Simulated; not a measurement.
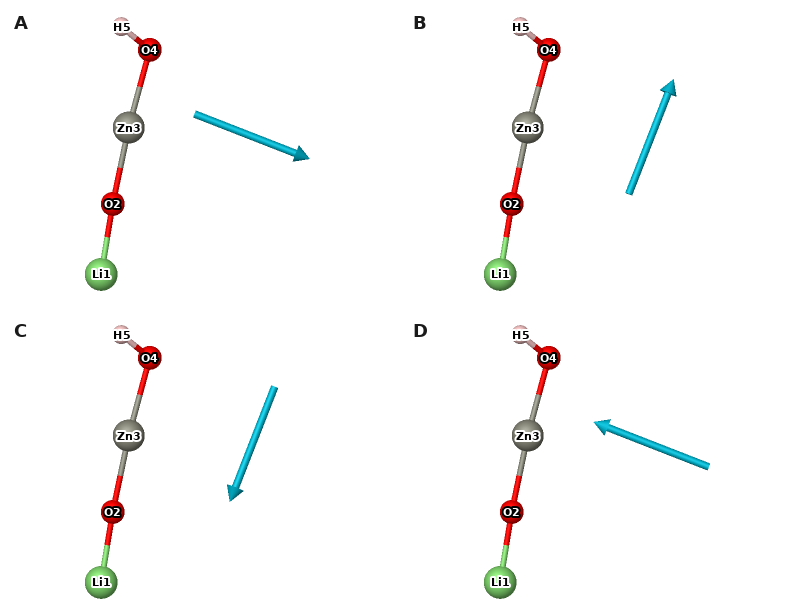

The same molecule four times, each with an arrow. Computed geometry: PBE-D4/def2-SVP optimisation. No frequency run is at hand to confirm it as a minimum. Properties computed with RKS PBE-D4/def2-SVP.

Which arrow points along the dipole moment, from the negative to the positive end?

C. The dipole moment is 5.65 D; it points from the side of H5 to the side of Li1 (the outermost atoms at the two ends).

The run behind this (5 atoms in its input) needed 33 s of wall time on 2 threads of Arm Neoverse V2. The host was shared with other jobs. The program was a development build.
